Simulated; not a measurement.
# Barriers and T(E) in SiC/AlN/HfN, part 6 of 6

Aim: where the metal's Fermi level sits in the semiconductor's gap in SiC/AlN/HfN, and what the stack passes. The semiconductor is SiC zinc blende(111), undoped, with its far face capped by hydrogen, and the metal is HfN rock salt(111), with AlN wurtzite(0001) between them (whole bilayers). After relaxation the nearest pair at the metal is Hf–Al at 3.00 Å, at a slant. The common net has a side of 3.097 Å, which strains the semiconductor by +0.0 %, the layer between by -1.1 % and the metal by -3.3 %, against typed lattice constants near PBE's. The first steps treat the bulk crystals alone.

PBE DFT, plane waves, PAW files (the session's first sound run).

So far, transmission at the Fermi level (a spin, zone mean): step 5 (T(E) from the semiconductor into the metal, atomic planes …) 1.1e-4; step 6 (36 atoms, atomic planes in the barrier 8, gap between the …) 2.0e-5. Also channels of the lower lead: step 5 0.0278.

### Step 9. The first cell with another functional, cutoff 500 eV

This step: r2SCAN DFT, plane waves, PAW files; ballistic transmission by layer matching between semi-infinite leads.

System of this step: SiC/AlN/HfN. The cell holds 32 atoms: 7 C, 7 Si, 8 N, 2 Al, 7 Hf and 1 H. Cell: a = 3.097 Å, b = 3.097 Å, c = 54.614 Å, α = 90.0°, β = 90.0°, γ = 120.0°. Regions: left electrode, 14 atoms (7 C and 7 Si); barrier, 4 atoms (2 N and 2 Al); right electrode, 13 atoms (7 Hf and 6 N). Vacuum lies along c.

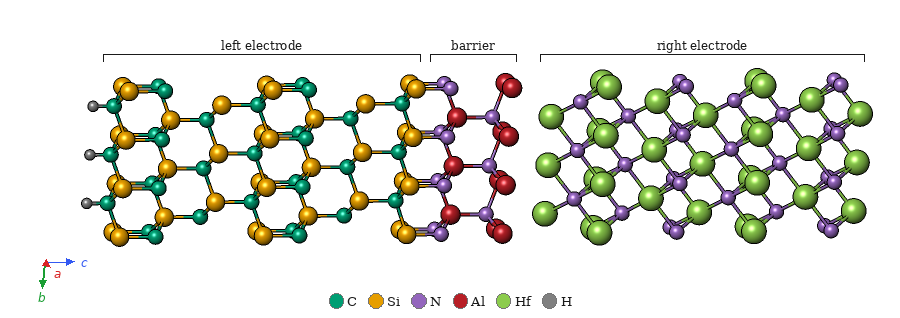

The cell of this step (carbon teal, silicon orange, nitrogen purple, aluminium red, hafnium green, hydrogen grey). Bonds to atoms that aren't drawn are left out. 1×3×1 cells are drawn. Some periodic images of atoms are drawn too.

r2SCAN opens the gap somewhat, so the first cell is run again with it to see how the barriers share the change.

The input, input.yaml:

```yaml
crystal:
  lattice:
    - [3.097, 0.0, 0.0]
    - [-1.5485, 2.6820806755, 0.0]
    - [0.0, 0.0, 54.6141895754]
  atoms:
    - { symbol: C, position: [0.66666667, 0.33333333, 0.1483131044] }
    - { symbol: Si, position: [0.0, 0.0, 0.1598871905] }
    - { symbol: C, position: [0.0, 0.0, 0.1946137536] }
    - { symbol: Si, position: [0.33333333, 0.66666667, 0.2061878397] }
    - { symbol: C, position: [0.33333333, 0.66666667, 0.2409144027] }
    - { symbol: Si, position: [0.66666667, 0.33333333, 0.2524884889] }
    - { symbol: C, position: [0.66666667, 0.33333333, 0.2872150519] }
    - { symbol: Si, position: [0.0, 0.0, 0.298789138] }
    - { symbol: C, position: [0.0, 0.0, 0.333515701] }
    - { symbol: Si, position: [0.33333333, 0.66666667, 0.3450897872] }
    - { symbol: C, position: [0.33333333, 0.66666667, 0.3798163502] }
    - { symbol: Si, position: [0.66666667, 0.33333333, 0.3913904364] }
    - { symbol: C, position: [0.66666667, 0.33333333, 0.4264298143] }
    - { symbol: Si, position: [0.0, 0.0, 0.4370766167] }
    - { symbol: "N", position: [0.0, 0.0, 0.4703587848] }
    - { symbol: Al, position: [0.33333333, 0.66666667, 0.4826067839] }
    - { symbol: "N", position: [0.33333333, 0.66666667, 0.5168658734] }
    - { symbol: Al, position: [0.0, 0.0, 0.5295757759] }
    - { symbol: Hf, position: [0.33333333, 0.66666667, 0.5736799209] }
    - { symbol: "N", position: [0.66666667, 0.33333333, 0.5988841669] }
    - { symbol: Hf, position: [0.0, 0.0, 0.6232520732] }
    - { symbol: "N", position: [0.33333333, 0.66666667, 0.6481096841] }
    - { symbol: Hf, position: [0.66666667, 0.33333333, 0.6729672949] }
    - { symbol: "N", position: [0.0, 0.0, 0.6978249057] }
    - { symbol: Hf, position: [0.33333333, 0.66666667, 0.7226825165] }
    - { symbol: "N", position: [0.66666667, 0.33333333, 0.7475401273] }
    - { symbol: Hf, position: [0.0, 0.0, 0.7723977381] }
    - { symbol: "N", position: [0.33333333, 0.66666667, 0.7972553489] }
    - { symbol: Hf, position: [0.66666667, 0.33333333, 0.8221129598] }
    - { symbol: "N", position: [0.0, 0.0, 0.8469705706] }
    - { symbol: Hf, position: [0.33333333, 0.66666667, 0.8718281814] }
    - { symbol: H, position: [0.66666667, 0.33333333, 0.1281718186] }
kpoints:
  mp_grid: { grid: [12, 12, 1] }
scf:
  occupations: { method: fermi_dirac, width: 0.1 }
  max_iter: 150
hamiltonian:
  xc: r2scan
efield:
  axis: 3
  dipole_correction: true
output:
  transmission:
    kmesh: [18, 18]
    e_range: [-2.5, 2.5]
    de: 0.05
    leads: [[5, 7], [24, 26]]
  dos: { projected: true, e_range: [-6, 5], de: 0.05 }
  write_potential: true
  write_density: true
  volumetric_format: npy
```

Started as:

```sh
dft run input.yaml --threads 4 --pin off --max-ram 16384MiB --backend cpu --events-out ev --progress --plain --runs-dir out
```

Numbers of over 12 decimals in the logs are rounded to 6 here.

What it wrote:

```text
[...]
Crystal: 32 atoms, lattice volume = 453.648 Å³
Basis set: ecut = 500 eV, 11599 PW (Γ), exchange–correlation on 96×96×1600 points (64 copies of the dense FFT grid, shifted against one another)
Bands: 175, of which v1, the nominal top of the filled ones, is band 143 counted from 1 (142 counted from 0)
Symmetry: 6 space group operations
[...]
k-points: 19 of 144 (time reversal used)
[...]
SCF iter   1: F=—  HF=-120573.011915 eV  |F-HF|=—  |Δ(HF+E_count)|=         —  Δρ=1.20e-2  dr2=9.53e1  dr2_τ=2.34e0  ethr=1.77e-3  p=-0.027 e·Å  D=-1.07e-2 V/Å  ΔV_dip=0.58 eV  dr2_dipole=1.09e2  V_vac-E_F(+/−)=5.01/4.47 eV  ⟨swp⟩=7.0  Hψ=14711  notcnv=0  defer=175
[...]
SCF iter  16: F=-120572.946507 eV  HF=-120572.946507 eV  |F-HF|=2.87e-8  |Δ(HF+E_count)|=   1.90e-8  Δρ=9.62e-7  dr2=2.48e-8  dr2_τ=3.94e-10  ethr=3.51e-11  p=-0.094 e·Å  D=-3.75e-2 V/Å  ΔV_dip=2.05 eV  dr2_dipole=1.27e-8  V_vac-E_F(+/−)=4.60/2.57 eV  ⟨swp⟩=5.2  Hψ=7632  notcnv=0
[...]
SCF 1 converged in 16 iterations: F = -120572.946507 eV  dr2 = 2.48e-8
[...]
transmission: 149 of 1443 steps passed
transmission: 289 of 1443 steps passed
[...]
transmission: 1443 of 1443 steps passed
[...]
SCF converged after 16 iterations
Free energy (F): -120572.946507 eV
[...]
Internal energy: -120572.760326 eV  (E = F + TS)
E sigma→0 (E₀):  -120572.853417 eV
Entropy (-TS):   -0.186181 eV (-5.818 meV/atom)
Fermi energy:    12.094512 eV
Dipole field:    D = -0.037581 V/Å  (p = -0.094215 e·Å, saw-weighted, corrected)
Work function:   Φ+ = 4.6063 eV (in doubt: plateau slope 1.2e-1 eV/Å)   Φ− = 2.5696 eV
[...]
--- Band table (eV; the first three rows and the last of 19) ---
  k-point 0: bands = [... 139 lower, 11.2577, 11.6938, 12.1400, 12.2490, 12.2490, 12.6736, 12.6736, 12.7080, ... 28 higher]
  k-point 1: bands = [... 139 lower, 11.3389, 11.6267, 11.9093, 12.2335, 12.4586, 12.4881, 12.8071, 12.8648, ... 28 higher]
  k-point 2: bands = [... 139 lower, 10.7616, 11.2621, 11.8232, 12.1213, 12.4149, 12.8833, 13.0106, 13.0627, ... 28 higher]
  k-point 18: bands = [... 139 lower, 11.8414, 12.1991, 13.1557, 13.1674, 13.1828, 13.4150, 13.8478, 13.8570, ... 28 higher]
--- Transmission ---
  basis      : 85 plane waves across, 39 finite elements along
  points     : 37, standing for a mesh of 18 x 18
[...]
channels       : 2.777778e-2 a spin
[...]
slowest decay  : 0.0662 /Å at (0.4444, 0.0556)
[...]
channels       : 1.185185e0 a spin
[...]
slowest decay  : 0.4018 /Å at (0.3333, 0.3333)
  junction   : crystal 0 to crystal 1, 16.95 to 39.30 Å
    transmission   : 8.446921e-5 a spin
[...]
```

It took 5.2 min on 4 threads of Arm Neoverse V1, shared host; peak memory 4.2 GiB; 20 min of CPU time.

This step gave:

| Item | Value |
| --- | --- |
| free energy | -120572.9465 eV |
| Fermi energy | 12.09 eV |
| transmission at the Fermi level (a spin, zone mean) | 8.45e-5 |
| potential step in the lower lead | 134.3 meV |
| potential step in the upper lead | 29.7 meV |

One spin. The transmission, zone mean by energy, zero at the Fermi level:

```csv
energy (eV),"transmission, zone mean"
-2.500,4.7e-5
-2.000,0
-1.500,0
-1.000,0
-0.500,0
0.000,8.4e-5
0.500,0.00153
1.000,0.0146
1.500,0.0592
2.000,0.0775
2.150,0.116
2.500,0.188
```

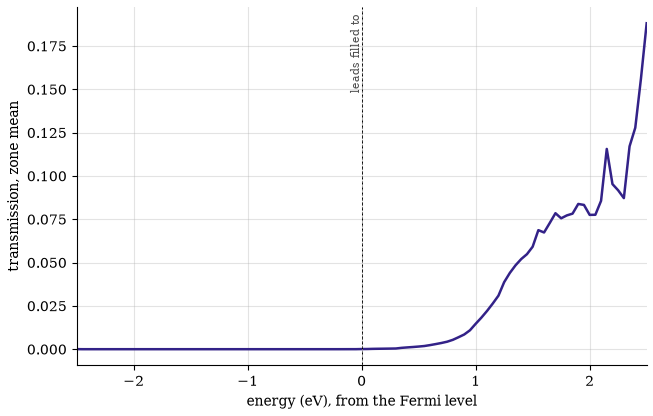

Transmission, zone mean, plotted against energy.

One spin. Table of open channels, zone mean by energy, zero at the Fermi level:

```csv
energy (eV),lower lead,upper lead
-2.500,0.509,0.324
-2.000,0.120,0.417
-1.500,0,0.657
-1.000,0,0.901
-0.500,0,1.03
0.000,0.0278,1.19
0.500,0.139,1.48
1.000,0.306,1.59
1.500,0.398,1.72
2.000,0.602,1.65
2.500,0.843,2.05
```

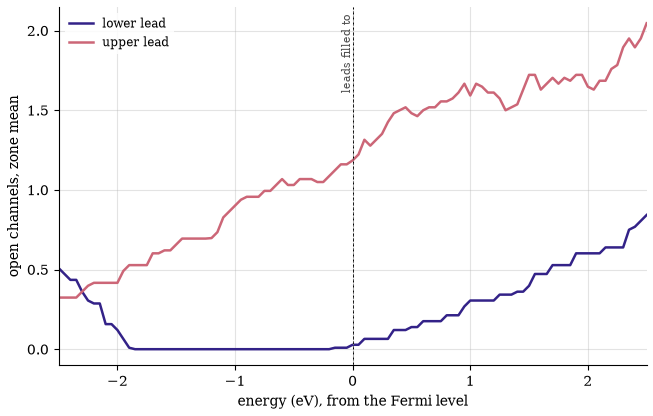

Open channels, zone mean, plotted against energy.

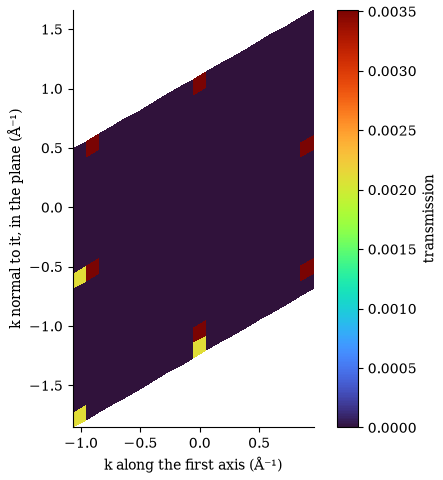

Transmission over k1 and k2. At 0.0000 eV from the Fermi level.

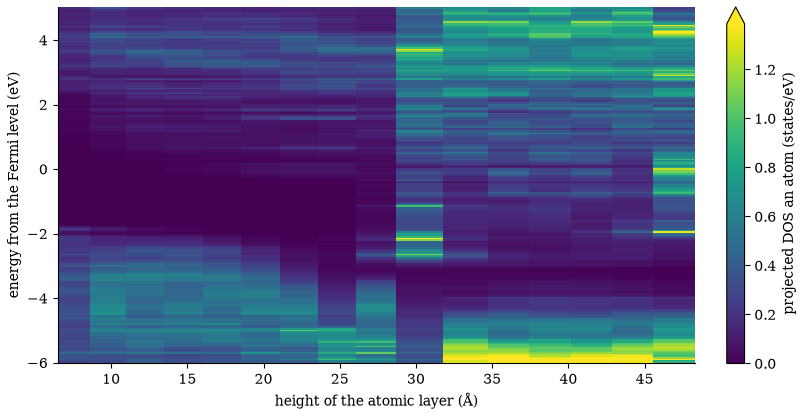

Projected DOS an atom over height of the atomic layer and energy from the Fermi level. Layers: H C Si C Si C Si C Si C Si C Si C Si N Al N Al Hf N Hf N Hf N Hf N Hf N Hf N Hf; projections on atoms miss part of the total, and the computed bands can run out at the top of the range; a column is the mean of 2 neighbouring layers, the last of those left over.

The semiconductor's channels close between -1.90 and -0.15 eV. In the worse lead the potential repeats within 134 meV, which the program flags as too much for a lead, so a field runs through the lead, as a polar stacking gives, or the lead is short. At one or more of this run's solves the program warned of density in the dipole ramp over its bound, where dipole, forces and levels can be off.

### Step 10. The same cell, other settings: output.transmission.kmesh = [27, 27]

This step: PBE DFT, plane waves, PAW files; ballistic transmission by layer matching between semi-infinite leads; changed: output.transmission.kmesh = [27, 27].

It is meant to test whether the mesh across the current is converged. Where the input is shown as a difference, that is against the step before, not the twin.

Changes to input.yaml since step 9:

```diff
@@ -44,3 +44,3 @@
 hamiltonian:
-  xc: r2scan
+  xc: pbe
 efield:
@@ -50,3 +50,3 @@
   transmission:
-    kmesh: [18, 18]
+    kmesh: [27, 27]
     e_range: [-2.5, 2.5]
```

What it wrote:

```text
[...]
Crystal: 32 atoms, lattice volume = 453.648 Å³
Basis set: ecut = 420 eV, 8823 PW (Γ)
Bands: 175, of which v1, the nominal top of the filled ones, is band 143 counted from 1 (142 counted from 0)
Symmetry: 6 space group operations
[...]
k-points: 19 of 144 (time reversal used)
[...]
SCF iter   1: F=—  HF=-120446.990579 eV  |F-HF|=—  |Δ(HF+E_count)|=         —  Δρ=1.27e-2  dr2=1.55e2  ethr=1.77e-3  p=-0.027 e·Å  D=-1.07e-2 V/Å  ΔV_dip=0.58 eV  dr2_dipole=1.75e2  V_vac-E_F(+/−)=4.94/4.40 eV  ⟨swp⟩=7.0  Hψ=14539  notcnv=0  defer=186
[...]
SCF iter  16: F=-120446.013547 eV  HF=-120446.013547 eV  |F-HF|=1.72e-9  |Δ(HF+E_count)|=   9.55e-9  Δρ=6.81e-7  dr2=5.97e-9  ethr=3.51e-11  p=-0.083 e·Å  D=-3.32e-2 V/Å  ΔV_dip=1.82 eV  dr2_dipole=7.81e-10  V_vac-E_F(+/−)=4.53/2.74 eV  ⟨swp⟩=18.6  Hψ=13702  notcnv=0
[...]
SCF 1 converged in 16 iterations: F = -120446.013547 eV  dr2 = 5.97e-9
[...]
transmission: 325 of 3225 steps passed
transmission: 645 of 3225 steps passed
[...]
transmission: 3225 of 3225 steps passed
[...]
SCF converged after 16 iterations
Free energy (F): -120446.013547 eV
[...]
Internal energy: -120445.822145 eV  (E = F + TS)
E sigma→0 (E₀):  -120445.917846 eV
Entropy (-TS):   -0.191402 eV (-5.981 meV/atom)
Fermi energy:    11.961306 eV
Dipole field:    D = -0.033225 V/Å  (p = -0.083295 e·Å, saw-weighted, corrected)
Work function:   Φ+ = 4.5328 eV (in doubt: plateau slope 1.2e-1 eV/Å)   Φ− = 2.7354 eV
[...]
--- Band table (eV; the first three rows and the last of 19) ---
  k-point 0: bands = [... 139 lower, 11.1247, 11.5186, 11.9612, 12.0809, 12.0809, 12.4865, 12.4865, 12.5255, ... 28 higher]
  k-point 1: bands = [... 139 lower, 11.2070, 11.4732, 11.7201, 12.0678, 12.2876, 12.3117, 12.6192, 12.6726, ... 28 higher]
  k-point 2: bands = [... 139 lower, 10.6582, 11.1227, 11.6556, 11.9452, 12.2436, 12.6786, 12.8228, 12.8823, ... 28 higher]
  k-point 18: bands = [... 139 lower, 11.7761, 12.0444, 12.9806, 13.0014, 13.0158, 13.2331, 13.6357, 13.6545, ... 28 higher]
--- Transmission ---
  basis      : 73 plane waves across, 43 finite elements along
  points     : 75, standing for a mesh of 27 x 27
[...]
channels       : 4.115226e-2 a spin
[...]
slowest decay  : 0.1031 /Å at (0.4074, 0.0370)
[...]
channels       : 1.181070e0 a spin
[...]
slowest decay  : 0.1688 /Å at (0.3333, 0.2963)
  junction   : crystal 0 to crystal 1, 16.95 to 39.30 Å
    transmission   : 1.258374e-4 a spin
[...]
```

Elapsed: 4.9 min, on 4 threads; peak memory 2.9 GiB.

This step gave:

```yaml
free_energy: -120446.0135 eV
fermi_energy: 11.96 eV
transmission_at_the_fermi_level_a_spin_zone_mean: 1.26e-4
channels_of_the_lower_lead: 0.04115
channels_of_the_upper_lead: 1.181
potential_step_in_the_lower_lead: 127.5 meV
potential_step_in_the_upper_lead: 28.8 meV
```

One spin. Transmission, zone mean against energy, zero at the Fermi level:

```csv
energy (eV),"transmission, zone mean"
-2.500,0.00174
-2.000,1.4e-4
-1.500,0
-1.000,0
-0.500,0
0.000,1.3e-4
0.500,0.00211
1.000,0.0249
1.500,0.0848
2.000,0.0946
2.500,0.201
```

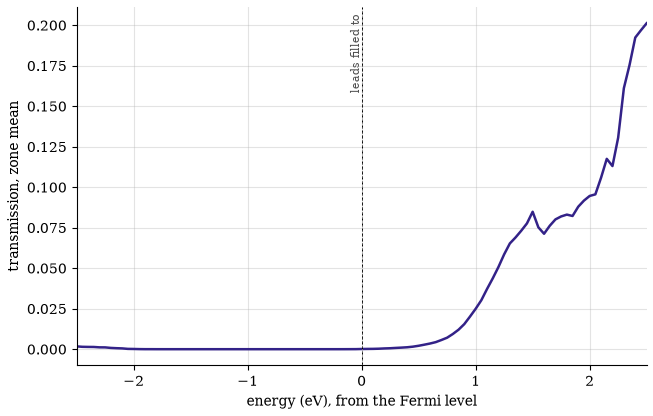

Transmission, zone mean, plotted against energy.

One spin. The open channels, zone mean by energy, zero at the Fermi level:

```csv
energy (eV),lower lead,upper lead
-2.5000,0.926,0.288
-2.2500,0.646,0.354
-2.0000,0.416,0.444
-1.7500,0.210,0.535
-1.5000,0,0.642
-1.2500,0,0.716
-1.0000,0,0.866
-0.7500,0,0.989
-0.5000,0,1.01
-0.2500,0,1.10
0.0000,0.0412,1.18
0.2500,0.0823,1.37
0.5000,0.165,1.49
0.7500,0.181,1.58
1.0000,0.272,1.63
1.2500,0.362,1.58
1.5000,0.453,1.63
1.7500,0.543,1.67
2.0000,0.634,1.81
2.2500,0.733,1.84
2.5000,0.848,2.15
```

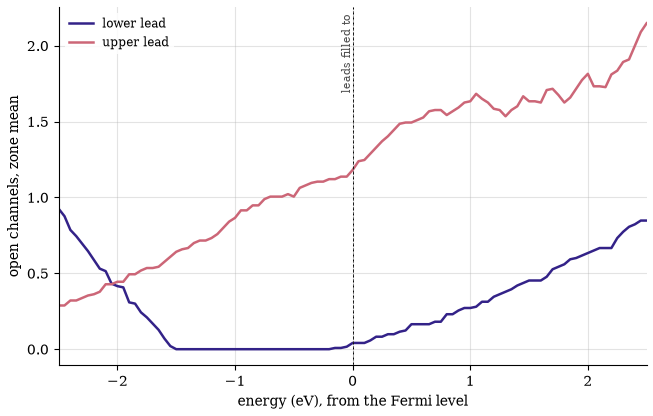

Open channels, zone mean, plotted against energy.

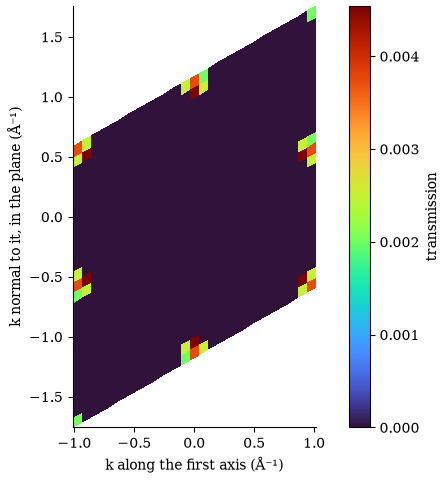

Transmission over k1 and k2. At 0.0000 eV from the Fermi level.

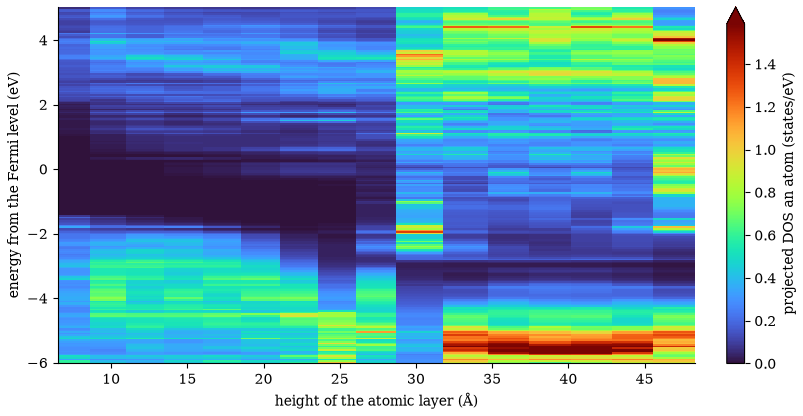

Projected DOS an atom over height of the atomic layer and energy from the Fermi level. Layers: H C Si C Si C Si C Si C Si C Si C Si N Al N Al Hf N Hf N Hf N Hf N Hf N Hf N Hf; projections on atoms miss part of the total, and the computed bands can run out at the top of the range; a column is the mean of 2 neighbouring layers, the last of those left over.

The mean transmission between -2.50 and +2.50 eV is 0.0300 against 0.0300 in the twin: no change within 1 %, at 1.4 times the CPU time. At one or more of this run's solves the program warned of density in the dipole ramp over its bound, where dipole, forces and levels can be off.

### Step 11. Results

```json
{"valence edge of the semiconductor lead against the Fermi level, 4 planes": "-1.55 eV", "conduction edge of the semiconductor lead against the Fermi level, 4 planes": "-0.15 eV", "valence edge of the semiconductor lead against the Fermi level, 8 planes": "-1.55 eV", "conduction edge of the semiconductor lead against the Fermi level, 8 planes": "-0.15 eV", "valence edge of the semiconductor lead against the Fermi level, 12 planes": "-1.55 eV", "conduction edge of the semiconductor lead against the Fermi level, 12 planes": "-0.15 eV", "valence edge of the semiconductor lead against the Fermi level, r2SCAN": "-1.90 eV", "conduction edge of the semiconductor lead against the Fermi level, r2SCAN": "-0.15 eV"}
```

In words: The metal's Fermi level lies inside the conduction band of the semiconductor (edges at -1.55 and -0.15 eV), so no Schottky barrier is left for electrons in the semiconductor, and the layer between limits the current. The edges are read from the typed mesh and energy grid, to 0.05 eV at best; the semiconductor's potential still steps by 128 meV a period, so they depend on where the lead is cut. Adding 8 atomic planes to the layer under the metal moves the conduction edge by +0.00 eV, about one grid step or less. r2SCAN moves the edges to -1.90 and -0.15 eV, 1.75 eV apart on the grid against 1.40 eV. The semiconductor is undoped and only a few nanometres thick, with its far face capped by hydrogen. A semilocal functional narrows gaps, and the two barriers add up to the gap, so their sum is too small. No spin-orbit coupling, phonons, disorder or image charges enter; the interfaces are ordered, one cell wide and lattice-matched by strain. Semilocal gaps are too small, which can bring a band edge of the barrier nearer to the Fermi level than it is.

[Logs are printed without paths, hosts, clocks, repeated set-up lines and the standing remarks that a program may print on its own settings, such as how far it seeks lower states.]

[Hosts, paths, dates, database ids (printed as entryN), source tags and the programs' standing remarks are cut or masked in the printed files.]
